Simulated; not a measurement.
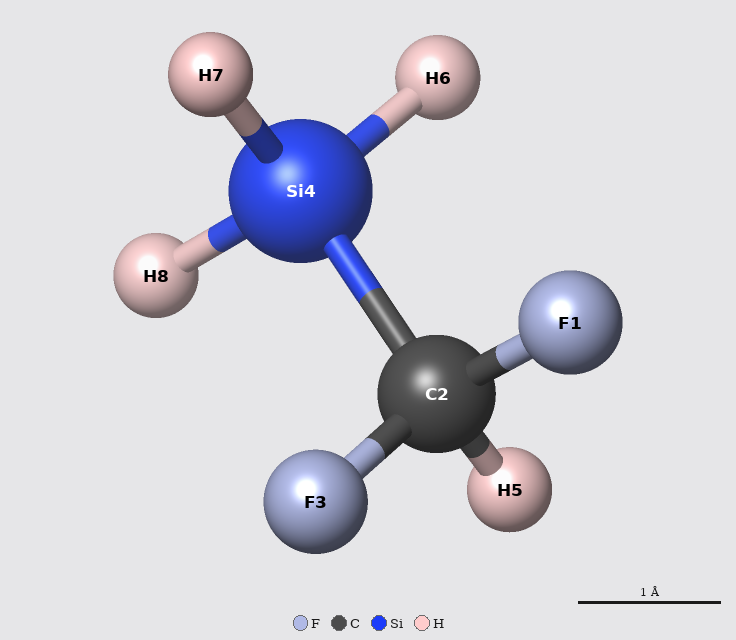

Orthographic view with a scale bar. Computed geometry: PBE0-D4/def2-TZVP optimisation. No frequency run is at hand to confirm it as a minimum.

Write Cartesian coordinates in Å in the frame of the picture: x to the right, y up, z towards the viewer, origin at the mean of the atomic positions.

```xyz
8
CH4F2Si
F    1.43  -0.22   1.24
C    0.49  -0.73   0.39
F   -0.36  -1.49   1.13
Si  -0.47   0.70  -0.46
H    1.01  -1.40  -0.31
H    0.50   1.51  -1.24
H   -1.10   1.53   0.60
H   -1.49   0.11  -1.35
```

The PBE0-D4/def2-TZVP run behind this (8 atoms in its input) took 20 s of wall time on 2 threads of Arm Neoverse V2. The host was shared, so the time is rough. The program was a development build.
